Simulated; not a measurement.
SiNH3O: geometry relaxation

SiNH3O, computed with B3LYP/def2-SVP, RKS.

Figures and captions count atoms from 1; the log counts them from 0 in places.

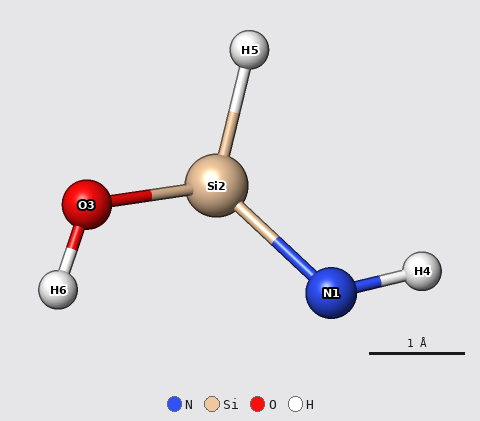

Fig. 1: The input geometry (ball-and-stick view, seen at a tilt; atoms are numbered from 1 in the order of the input). Bond lengths as drawn: H–N 1.02 Å, H–O 0.96 Å, H–Si 1.47 Å, N–Si 1.74 Å and O–Si 1.62 Å.

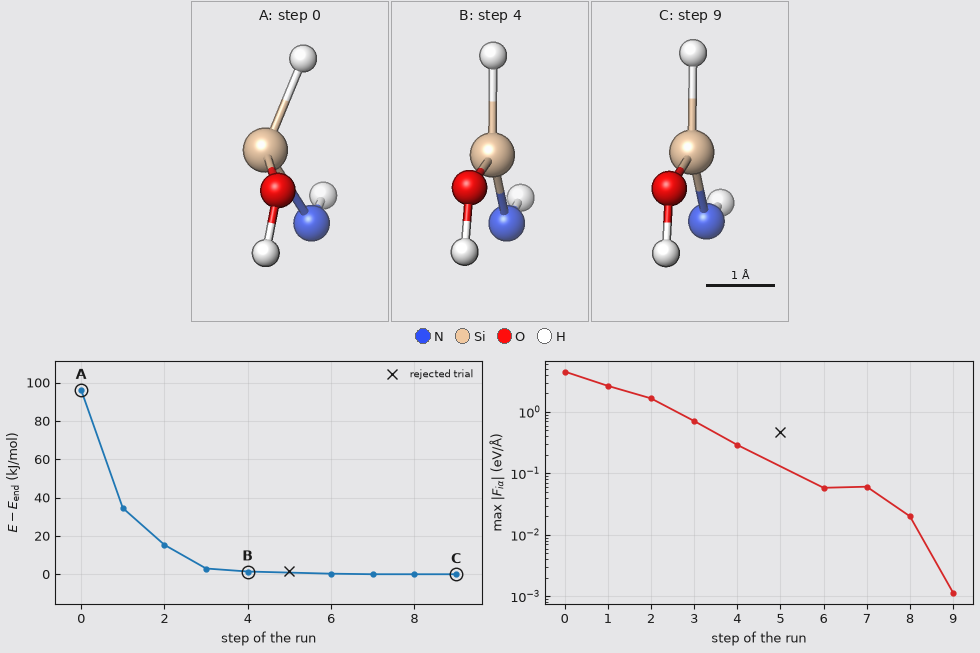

Fig. 2: Frames of the relaxation (ball-and-stick view, seen at an oblique angle) above the curves, on which the letters mark them (the first geometry is step 0 here and step 1 in the log).

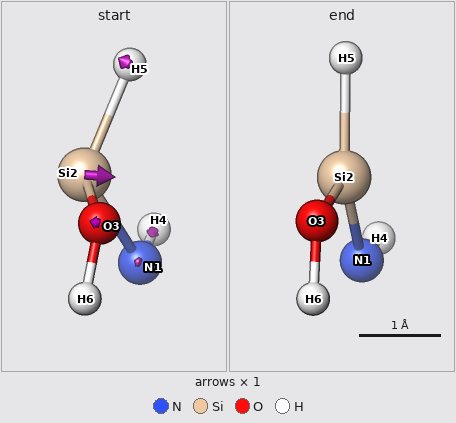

Fig. 3: Before (left) and after (right) the relaxation, at one scale (ball-and-stick view, seen at an oblique angle). The pink arrows give the displacements, at true length. After 9 geometry steps the energy has fallen by 96.2 kJ/mol. The largest force component goes from 4.5 to 0.0011 eV/Å. The line search rejected the trial step at point 5 (counted from 0) and went back. Si2 moves most after the best rigid fit: 0.39 Å. By element the largest moves are Si 0.39 Å, H 0.20 Å, O 0.13 Å, N 0.09 Å. Among the contacts that change: N1–Si2 1.738 → 1.593 Å, Si2–O3 1.624 → 1.646 Å, O3–H6 0.960 → 0.968 Å, Si2–H5 1.475 → 1.481 Å. Among the angles that change: N1–Si2–H5 116.4° → 135.0°, N1–Si2–O3 110.0° → 120.6°, Si2–N1–H4 114.8° → 124.1°. (Atoms are counted from 1 in the order of the input.)

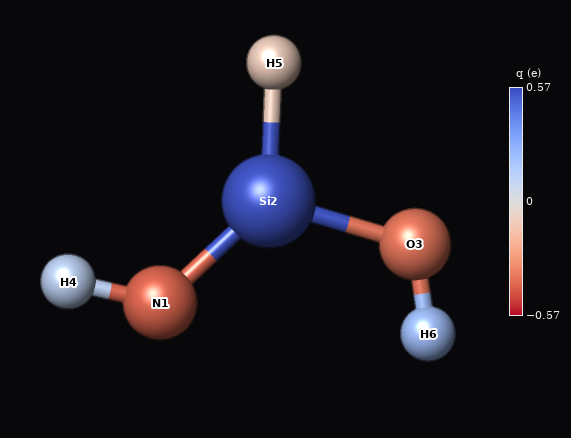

Fig. 4: Mulliken charges, as the colour of each atom (ball-and-stick view, seen on its broad side; atoms are numbered from 1 in the order of the input). By element: N −0.40, Si +0.54, O −0.37 and H −0.09 to +0.21 e.

The input that produced these results follows, with the program's output.

Input
```yaml
crystal:
  periodic: [false, false, false]
  atoms:
    - {symbol: N, position_ang: [-0.309900, 1.111500, -0.879100]}
    - {symbol: Si, position_ang: [-0.073900, -0.114300, 0.330400]}
    - {symbol: O, position_ang: [1.465600, -0.630300, 0.304800]}
    - {symbol: H, position_ang: [-1.151500, 1.677300, -0.756300]}
    - {symbol: H, position_ang: [-0.348600, 0.280200, 1.724700]}
    - {symbol: H, position_ang: [1.869600, -0.798400, -0.549200]}
basis:
  gaussian:
    orbitals: def2-SVP
total_charge: 0
hamiltonian:
  xc: {name: B3LYP}
relax: {}
```

Command:
```bash
dft run in.yaml --threads 1 --pin off --max-ram 3480MiB --events-out events.jsonl --progress --plain --runs-dir runs
```

What the program printed
```
The last accepted step is kept in runs//last_step.txt (removed where the run ends without a failure and the disk answers)
Functional definition: B3LYP
  name "B3LYP"
  parameter a0 = 0.2
  parameter ax = 0.72
  parameter ac = 0.81
  exchange = (1 - a0 - ax)*slater_x + ax*b88_x + a0*exact_x
  correlation = (1 - ac)*vwn_rpa_c + ac*lyp_c
636 factors; integrals over basis functions are off by at most 2.9e-4 eV
mean field evaluation 1: about -11443.7544 eV, gradient 8.0e1 eV
mean field evaluation 2: about -11365.7573 eV, gradient 1.6e2 eV
mean field evaluation 4: about -11457.0447 eV, gradient 2.1e1 eV
mean field evaluation 8: about -11457.8340 eV, gradient 1.1e-1 eV
mean field evaluation 16: about -11457.8322 eV, gradient 3.8e-5 eV
mean field -11457.83216262 eV, -421.0675655789 hartree, gradient 3.8e-5 eV, S^2 0.000000; 0 other end points of the search recorded, 0 dependent functions left out
the calculation of the forces begins
reference -11457.83235822 eV, -421.0675727670 hartree; 16, 16 occupied and 45, 45 virtual orbitals, 636 factors
relax step   1: F+E_penalty+E_count = -11457.83216262 eV  Δ(F+E_penalty+E_count) = +0.000e0 eV  max|allowed force component| = 4.526e0 eV/Å  Δτ_max = 0.0000 Å  (26 SCF iters, accepted)
these checks for a lower state are left out or cut short: starts, cluster_reference, orbital_swaps, neighbouring_geometries, increment
636 factors; integrals over basis functions are off by at most 3.3e-4 eV
mean field -11458.47088492 eV, -421.0910381902 hartree, gradient 3.3e-5 eV, S^2 0.000000; 0 other end points of the search recorded, 0 dependent functions left out
the calculation of the forces begins
reference -11458.47108192 eV, -421.0910454297 hartree; 16, 16 occupied and 45, 45 virtual orbitals, 636 factors
relax step   2: F+E_penalty+E_count = -11458.47088492 eV  Δ(F+E_penalty+E_count) = -6.387e-1 eV  max|allowed force component| = 2.651e0 eV/Å  Δτ_max = 0.1948 Å  (30 SCF iters, accepted)
these checks for a lower state are left out or cut short: starts, cluster_reference, orbital_swaps, neighbouring_geometries, increment
636 factors; integrals over basis functions are off by at most 4.0e-4 eV
mean field -11458.67007487 eV, -421.0983582861 hartree, gradient 1.7e-5 eV, S^2 0.000000; 0 other end points of the search recorded, 0 dependent functions left out
the calculation of the forces begins
reference -11458.67027455 eV, -421.0983656239 hartree; 16, 16 occupied and 45, 45 virtual orbitals, 636 factors
relax step   3: F+E_penalty+E_count = -11458.67007487 eV  Δ(F+E_penalty+E_count) = -1.992e-1 eV  max|allowed force component| = 1.660e0 eV/Å  Δτ_max = 0.2000 Å  (28 SCF iters, accepted)
these checks for a lower state are left out or cut short: starts, cluster_reference, orbital_swaps, neighbouring_geometries, increment
636 factors; integrals over basis functions are off by at most 3.8e-4 eV
mean field evaluation 32: about -11458.7979 eV, gradient 3.8e-4 eV
mean field -11458.79792782 eV, -421.1030567952 hartree, gradient 6.0e-6 eV, S^2 0.000000; 0 other end points of the search recorded, 0 dependent functions left out
the calculation of the forces begins
reference -11458.79812628 eV, -421.1030640885 hartree; 16, 16 occupied and 45, 45 virtual orbitals, 636 factors
relax step   4: F+E_penalty+E_count = -11458.79792782 eV  Δ(F+E_penalty+E_count) = -1.279e-1 eV  max|allowed force component| = 7.110e-1 eV/Å  Δτ_max = 0.1056 Å  (28 SCF iters, accepted)
these checks for a lower state are left out or cut short: starts, cluster_reference, orbital_swaps, neighbouring_geometries, increment
636 factors; integrals over basis functions are off by at most 3.7e-4 eV
mean field -11458.81425375 eV, -421.1036567621 hartree, gradient 3.4e-5 eV, S^2 0.000000; 0 other end points of the search recorded, 0 dependent functions left out
the calculation of the forces begins
reference -11458.81445299 eV, -421.1036640840 hartree; 16, 16 occupied and 45, 45 virtual orbitals, 636 factors
relax step   5: F+E_penalty+E_count = -11458.81425375 eV  Δ(F+E_penalty+E_count) = -1.633e-2 eV  max|allowed force component| = 2.904e-1 eV/Å  Δτ_max = 0.0900 Å  (25 SCF iters, accepted)
these checks for a lower state are left out or cut short: starts, cluster_reference, orbital_swaps, neighbouring_geometries, increment
636 factors; integrals over basis functions are off by at most 3.7e-4 eV
mean field -11458.81349224 eV, -421.1036287771 hartree, gradient 2.7e-5 eV, S^2 0.000000; 0 other end points of the search recorded, 0 dependent functions left out
the calculation of the forces begins
reference -11458.81369135 eV, -421.1036360942 hartree; 16, 16 occupied and 45, 45 virtual orbitals, 636 factors
relax step   6: F+E_penalty+E_count = -11458.81349224 eV  Δ(F+E_penalty+E_count) = +7.615e-4 eV  max|allowed force component| = 4.744e-1 eV/Å  Δτ_max = 0.0718 Å  (27 SCF iters, rejected (line search))
these checks for a lower state are left out or cut short: starts, cluster_reference, orbital_swaps, neighbouring_geometries, increment
636 factors; integrals over basis functions are off by at most 3.7e-4 eV
mean field -11458.82596616 eV, -421.1040871853 hartree, gradient 1.2e-5 eV, S^2 0.000000; 0 other end points of the search recorded, 0 dependent functions left out
the calculation of the forces begins
reference -11458.82616518 eV, -421.1040944989 hartree; 16, 16 occupied and 45, 45 virtual orbitals, 636 factors
relax step   7: F+E_penalty+E_count = -11458.82596616 eV  Δ(F+E_penalty+E_count) = -1.171e-2 eV  max|allowed force component| = 5.827e-2 eV/Å  Δτ_max = 0.0347 Å  (24 SCF iters, accepted)
these checks for a lower state are left out or cut short: starts, cluster_reference, orbital_swaps, neighbouring_geometries, increment
636 factors; integrals over basis functions are off by at most 3.7e-4 eV
mean field -11458.82884330 eV, -421.1041929182 hartree, gradient 2.0e-5 eV, S^2 0.000000; 0 other end points of the search recorded, 0 dependent functions left out
the calculation of the forces begins
reference -11458.82904265 eV, -421.1042002441 hartree; 16, 16 occupied and 45, 45 virtual orbitals, 636 factors
relax step   8: F+E_penalty+E_count = -11458.82884330 eV  Δ(F+E_penalty+E_count) = -2.877e-3 eV  max|allowed force component| = 6.069e-2 eV/Å  Δτ_max = 0.0449 Å  (24 SCF iters, accepted)
these checks for a lower state are left out or cut short: starts, cluster_reference, orbital_swaps, neighbouring_geometries, increment
636 factors; integrals over basis functions are off by at most 3.7e-4 eV
mean field -11458.82894937 eV, -421.1041968160 hartree, gradient 2.5e-5 eV, S^2 0.000000; 0 other end points of the search recorded, 0 dependent functions left out
the calculation of the forces begins
reference -11458.82914877 eV, -421.1042041441 hartree; 16, 16 occupied and 45, 45 virtual orbitals, 636 factors
relax step   9: F+E_penalty+E_count = -11458.82894937 eV  Δ(F+E_penalty+E_count) = -1.061e-4 eV  max|allowed force component| = 2.005e-2 eV/Å  Δτ_max = 0.0024 Å  (22 SCF iters, accepted)
these checks for a lower state are left out or cut short: starts, cluster_reference, orbital_swaps, neighbouring_geometries, increment
636 factors; integrals over basis functions are off by at most 3.7e-4 eV
mean field evaluation 64: about -11458.8303 eV, gradient 7.1e-2 eV
mean field -11458.82895888 eV, -421.1041971657 hartree, gradient 2.6e-5 eV, S^2 0.000000; 0 other end points of the search recorded, 0 dependent functions left out
the calculation of the forces begins
reference -11458.82915826 eV, -421.1042044927 hartree; 16, 16 occupied and 45, 45 virtual orbitals, 636 factors
relax step  10: F+E_penalty+E_count = -11458.82895888 eV  Δ(F+E_penalty+E_count) = -9.515e-6 eV  max|allowed force component| = 1.148e-3 eV/Å  Δτ_max = 0.0009 Å  (18 SCF iters, accepted)
636 factors; integrals over basis functions are off by at most 3.7e-4 eV
mean field -11458.82895888 eV, -421.1041971657 hartree, gradient 2.6e-5 eV, S^2 0.000000; 1 other end points of the search recorded, 0 dependent functions left out
the calculation of the forces begins
reference -11458.82915826 eV, -421.1042044927 hartree; 16, 16 occupied and 45, 45 virtual orbitals, 636 factors
Total energy: -11458.82915826 eV, -421.1042044927 hartree
Atom 0 at    -0.378359     1.054041    -0.880388 Å, force     0.001086    -0.001148     0.000137 eV/Å
Atom 1 at     0.104608     0.232092     0.396373 Å, force     0.000200     0.000714    -0.000519 eV/Å
Atom 2 at     1.418411    -0.755780     0.308003 Å, force     0.000036    -0.000338     0.000390 eV/Å
Atom 3 at    -1.180505     1.678292    -0.886662 Å, force    -0.000979     0.000716     0.000119 eV/Å
Atom 4 at    -0.361298     0.103071     1.796456 Å, force    -0.000235    -0.000135     0.000194 eV/Å
Atom 5 at     1.848443    -0.785716    -0.558483 Å, force    -0.000110     0.000190    -0.000322 eV/Å
Dipole moment:    -0.017343    -0.046054     0.169641 e Å
```

Trajectory as extended XYZ (Å, eV, eV/Å), 10 frames, from step=1 to step=10
```
6
Properties=species:S:1:pos:R:3:forces:R:3 step=1 energy=-11457.83216
N    -0.3099    1.1115   -0.8791    0.1793  -2.5712   1.7722
Si   -0.0739   -0.1143    0.3304   -0.2457   4.5258  -2.3082
O     1.4656   -0.6303    0.3048    0.6237  -1.2548   0.4662
H    -1.1515    1.6773   -0.7563   -0.3700  -0.0782  -0.0169
H    -0.3486    0.2802    1.7247   -0.3364  -0.6533   0.4134
H     1.8696   -0.7984   -0.5492    0.1490   0.0317  -0.3268
6
Properties=species:S:1:pos:R:3:forces:R:3 step=2 energy=-11458.47089
N    -0.3161    1.1199   -0.9154    0.1046  -1.8653   1.8935
Si    0.0042    0.0612    0.3628    0.4569   2.6511  -1.8014
O     1.4698   -0.7135    0.2987   -0.5147  -0.3142   0.3188
H    -1.1874    1.6512   -0.8009    0.0118  -0.0638  -0.0519
H    -0.3939    0.2127    1.8045    0.0179  -0.5057  -0.3227
H     1.8748   -0.8055   -0.5744   -0.0766   0.0979  -0.0364
6
Properties=species:S:1:pos:R:3:forces:R:3 step=3 energy=-11458.67007
N    -0.3438    1.0783   -0.9354    0.7044  -0.4625  -0.5259
Si    0.1167    0.2203    0.3175   -0.3557  -0.2378   1.6598
O     1.3762   -0.8315    0.3530    0.5391   0.4456  -1.4054
H    -1.1762    1.6063   -0.7786   -0.8526   0.7649  -0.0843
H    -0.3300    0.1487    1.7414   -0.2104   0.0990  -0.2064
H     1.8085   -0.6961   -0.5224    0.1752  -0.6093   0.5622
6
Properties=species:S:1:pos:R:3:forces:R:3 step=4 energy=-11458.79793
N    -0.3594    1.0484   -0.9284   -0.0031  -0.0469   0.3504
Si    0.1322    0.2433    0.3742   -0.1926  -0.0306   0.0535
O     1.4412   -0.7640    0.3293    0.0539   0.1846  -0.7110
H    -1.1807    1.6440   -0.7858    0.0975  -0.0274  -0.1768
H    -0.4141    0.1411    1.7573    0.1512  -0.0041  -0.1100
H     1.8321   -0.7867   -0.5711   -0.1070  -0.0755   0.5939
6
Properties=species:S:1:pos:R:3:forces:R:3 step=5 energy=-11458.81425
N    -0.3942    1.0795   -0.9188   -0.0651   0.0133   0.1451
Si    0.1083    0.2509    0.3545    0.1206  -0.2041   0.1912
O     1.4179   -0.7556    0.3233   -0.0456   0.1357  -0.2904
H    -1.2157    1.6814   -0.8209    0.1390  -0.0725  -0.0989
H    -0.3538    0.1055    1.7584   -0.0625   0.0894  -0.0609
H     1.8888   -0.8357   -0.5213   -0.0864   0.0383   0.1140
6
Properties=species:S:1:pos:R:3:forces:R:3 step=6 energy=-11458.81349 accepted=F
N    -0.3557    1.1005   -0.8618    0.0770  -0.2824   0.0145
Si    0.1105    0.2264    0.3907   -0.0963   0.2021  -0.2186
O     1.4077   -0.7800    0.2893   -0.1523   0.0565   0.4744
H    -1.2137    1.6424   -0.8780   -0.0060   0.1511   0.0429
H    -0.3704    0.1339    1.7849    0.0412  -0.1284   0.0643
H     1.8728   -0.7972   -0.5498    0.1364   0.0011  -0.3774
6
Properties=species:S:1:pos:R:3:forces:R:3 step=7 energy=-11458.82597
N    -0.3827    1.0663   -0.8976   -0.0422   0.0115   0.0358
Si    0.1069    0.2379    0.3763    0.0566  -0.0583   0.0328
O     1.4177   -0.7577    0.3088   -0.0401   0.0375   0.0036
H    -1.1985    1.6752   -0.8449    0.0524  -0.0139  -0.0526
H    -0.3671    0.1157    1.7744   -0.0008  -0.0022   0.0027
H     1.8750   -0.8113   -0.5417   -0.0260   0.0254  -0.0222
6
Properties=species:S:1:pos:R:3:forces:R:3 step=8 energy=-11458.82884
N    -0.3774    1.0538   -0.8816   -0.0059   0.0041   0.0006
Si    0.1032    0.2331    0.3969    0.0607  -0.0468   0.0012
O     1.4184   -0.7551    0.3067   -0.0438   0.0201   0.0379
H    -1.1798    1.6774   -0.8856   -0.0142   0.0132  -0.0063
H    -0.3623    0.1031    1.7980    0.0040   0.0026  -0.0166
H     1.8491   -0.7862   -0.5590   -0.0008   0.0068  -0.0168
6
Properties=species:S:1:pos:R:3:forces:R:3 step=9 energy=-11458.82895
N    -0.3788    1.0542   -0.8799   -0.0003   0.0012  -0.0026
Si    0.1050    0.2320    0.3963   -0.0201   0.0130   0.0059
O     1.4182   -0.7557    0.3080    0.0156  -0.0101  -0.0048
H    -1.1808    1.6787   -0.8873    0.0045  -0.0043   0.0025
H    -0.3610    0.1028    1.7965    0.0013   0.0000  -0.0027
H     1.8487   -0.7860   -0.5583   -0.0010   0.0001   0.0018
6
Properties=species:S:1:pos:R:3:forces:R:3 step=10 energy=-11458.82896
N    -0.3784    1.0540   -0.8804    0.0011  -0.0011   0.0001
Si    0.1046    0.2321    0.3964    0.0002   0.0007  -0.0005
O     1.4184   -0.7558    0.3080    0.0000  -0.0003   0.0004
H    -1.1805    1.6783   -0.8867   -0.0010   0.0007   0.0001
H    -0.3613    0.1031    1.7965   -0.0002  -0.0001   0.0002
H     1.8484   -0.7857   -0.5585   -0.0001   0.0002  -0.0003
```

Summary

| quantity | value |
| --- | --- |
| outcome | converged |
| total energy | −421.104204 hartree |
| basis functions | 61 |
| largest force | 0.002 eV/Å |
| SCF solution under orbital rotations | stable |
| dipole moment | 0.85 D |
| hardware | 1 thread of Intel Xeon (Granite Rapids), 32 GiB of memory available, shared host |
| wall time | 8.7 s |
| peak memory | 0.14 GiB |
